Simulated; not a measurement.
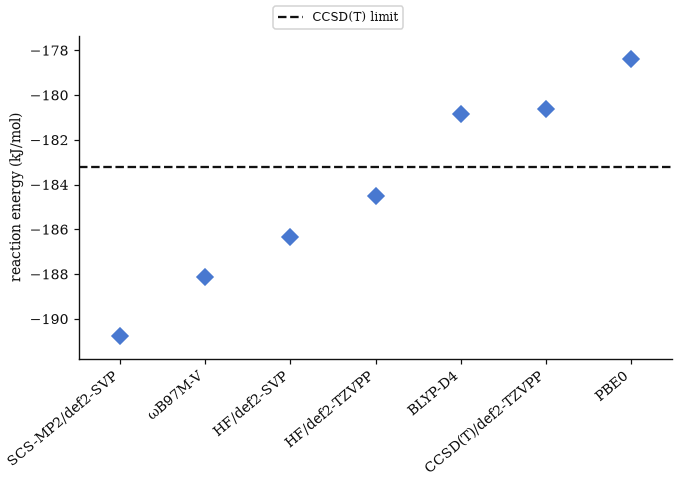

Electronic reaction energy of B₂H₃SeCl (ClBB[SeH]) + CH₂F₂ (FCF) → CH₃BClF (FCBCl) + BH₂SeF (FB[SeH]) (SMILES in brackets) at several levels (functionals in def2-TZVPP unless a basis is named), isolated molecules at PBE0-D4 triple-zeta geometries, minima by their frequencies, no zero-point or thermal terms. The line is frozen-core CCSD(T) at the basis limit (MP2 extrapolated from triple and quadruple zeta, plus CCSD(T) less MP2 in a smaller set). No dispersion term is added to PBE0. The distance of SCS-MP2/def2-SVP, HF/def2-SVP and CCSD(T)/def2-TZVPP to the limit includes basis error.

> Which level comes closest to the line (CCSD(T) limit), and which misses most?

Closest HF/def2-TZVPP (−184.5 kJ/mol), against −183.2 kJ/mol; farthest SCS-MP2/def2-SVP (−190.8 kJ/mol).

> What do zero-point energy and temperature add?

Zero-point change −1.3 kJ/mol; at 298.15 K and 1 bar the CCSD(T) limit plus thermal terms gives an enthalpy of reaction of −185.1 and a free energy of −184.9 kJ/mol (harmonic PBE0-D4 modes, ideal gas).

Note: no scalar relativity up to krypton; outer-core shells are correlated without core-valence functions, which makes the correlated values less sure; one conformer of each flexible molecule.
